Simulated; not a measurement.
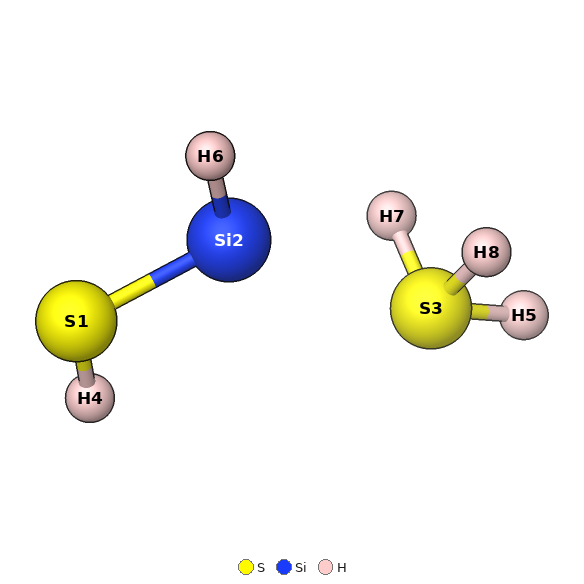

The species has charge +1 and is a spin singlet. The geometry was computed by an optimisation with PBE0-D4/def2-TZVP. No frequency run is at hand to confirm it as a minimum.

Which atoms are bonded, and how long are the bonds?

```tsv
bond	length (Å)
S1–Si2	2.077
S1–H4	1.347
Si2–H6	1.504
S3–H5	1.378
S3–H7	1.348
S3–H8	1.348
```

Timing: the PBE0-D4/def2-TZVP run behind this (8 atoms in its input) needed 24 s (wall time) on 2 threads of Arm Neoverse V1. The host was shared, and the program was a development build.
